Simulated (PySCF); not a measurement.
# C₅H₁₀F₂OSi: what the fields show

Input file:

```
{"job": {"kind": "nmr", "xc": "PBE0", "basis": "pcSseg-1"}, "charge": 0, "multiplicity": 1}
C     -1.762026    -1.132445     0.661713
C     -1.152630     0.160457     1.199955
C     -0.667272     1.022965     0.071539
Si     0.862017     0.605976    -0.943459
O      1.515548    -0.586352    -0.064087
C      2.680338    -1.305707    -0.329505
C     -1.336120     2.096524    -0.286451
F     -2.446884     2.577060     0.282794
F     -0.997072     2.906924    -1.295217
H     -1.022771    -1.678212     0.081652
H     -2.614692    -0.913802     0.022835
H     -2.096314    -1.760678     1.483672
H     -0.302571    -0.084832     1.837871
H     -1.894742     0.698370     1.793989
H      0.497151     0.147390    -2.288488
H      1.758819     1.758267    -1.054390
H      2.763209    -2.101681     0.411464
H      2.649319    -1.743293    -1.329488
H      3.556890    -0.657681    -0.263861
```

Command:

```sh
OMP_NUM_THREADS=1 python probes_run.py task.json out
```

Geometry: GFN2-xTB.

Computed with PySCF 2.14.0, PBE0/pcSseg-1, SCF density, gas phase, non-relativistic.

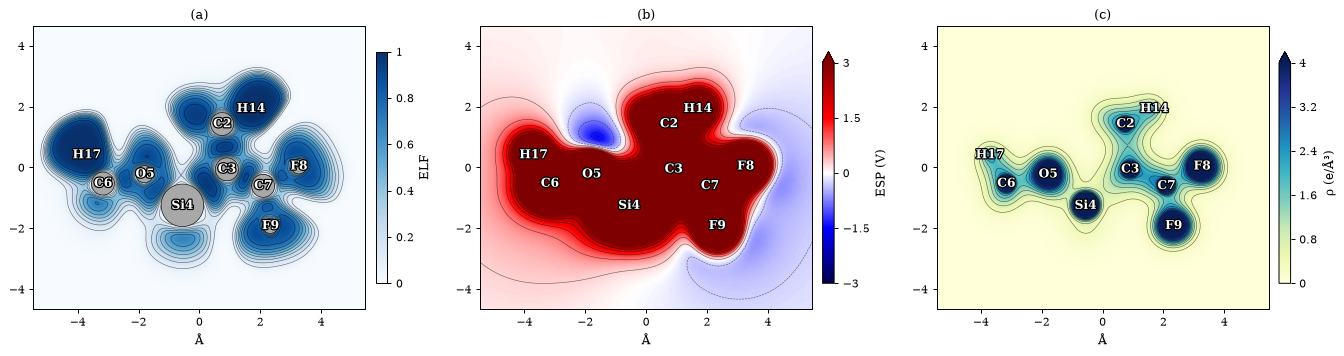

Figure 1. (a) ELF; (b) molecular electrostatic potential; (c) electron density on the plane of atoms O5, C6 and H17. Grey discs cover the atomic cores in the ELF map.

What do the fields say about this system?

Answer.
- The plane passes through C, Si, O, F and H nuclei.
- C–C (1.31 Å): ρ is about 2.4 e/Å³ halfway; the ELF peaks at about 0.90 between the atoms (a multiple bond).
- C–F (1.34 Å): ρ at the midpoint is about 2.3 e/Å³; the ELF peaks at about 0.85 between the atoms (a shared but strongly polarised pair).
- C–O (1.39 Å): the density is about 2.1 e/Å³ at the midpoint, with its minimum of 1.8 e/Å³ about 0.5 Å from C; the ELF peaks at about 0.90 between the atoms (a polar covalent bond).
- Si–O (1.62 Å): ρ is about 1.2 e/Å³ halfway; the ELF peaks at about 0.85 between the atoms; a short, strongly polar bond.
- C–Si (1.88 Å): ρ is about 0.93 e/Å³ halfway; the ELF peaks at about 0.95 between the atoms; a shared electron pair.
- The ELF also peaks beside F9, F8 and O5, away from the bonds: lone-pair regions.
- In this plane, outside the dense part of the molecule, the potential is most negative (−1.5 V) near O5.

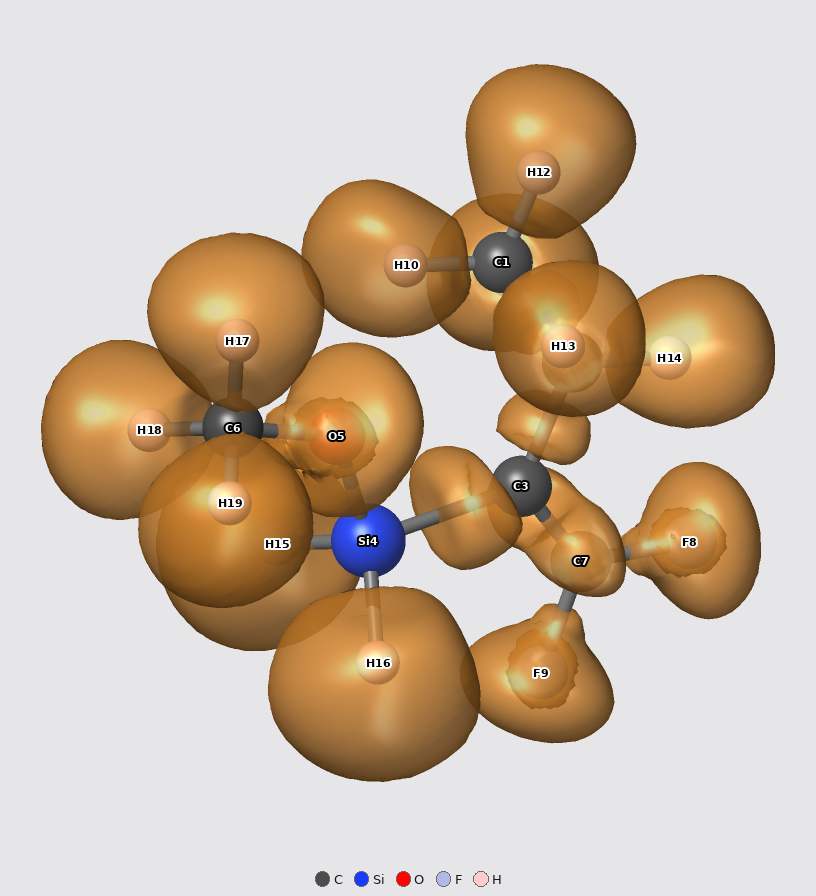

Figure 2. Isosurface of the ELF at 0.75 (orange), seen at an oblique angle. Core shells and regions of very low density are left out.

What do the ELF domains correspond to?

Answer. The surface consists of three regions between bonded C–C atoms (shared pairs), one region between bonded C–Si atoms (shared pairs), ten regions around hydrogen nuclei, two regions on F in which the atom's valence shell and bonds are merged and one region on O in which the atom's valence shell and bonds are merged.

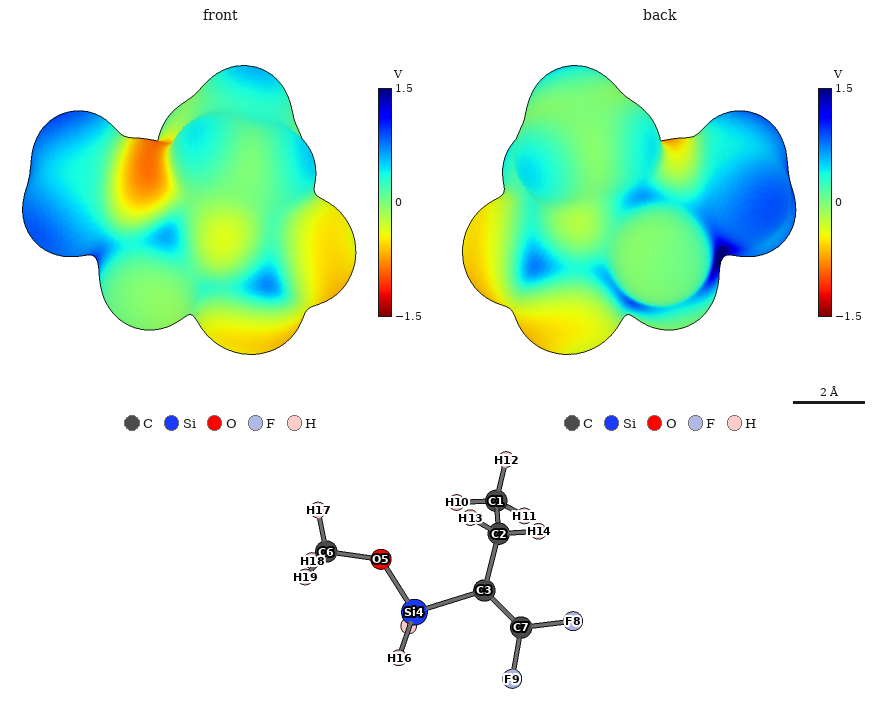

Figure 3. The electrostatic potential painted on the density surface at 0.002 e/bohr³, seen from the front and from behind; the colour scale runs from red (negative) to blue (positive). The bare structure is drawn below in the same view.

Where is the surface potential most negative and most positive?

Answer. The most negative region (about −0.9 V, or −21 kcal/mol for a unit charge) lies over O5, the most positive (about +1.4 V, or +32 kcal/mol for a unit charge) over Si4.

How polar is the molecule by this calculation?

Answer. Its dipole moment is 2.42 D.

Time and hardware: the PBE0/pcSseg-1 NMR shielding run behind this (19 atoms in its input) took 72 s (wall time) on one thread of Arm Neoverse V1, with a peak memory of 0.94 GiB. The host was shared, so the time is rough.
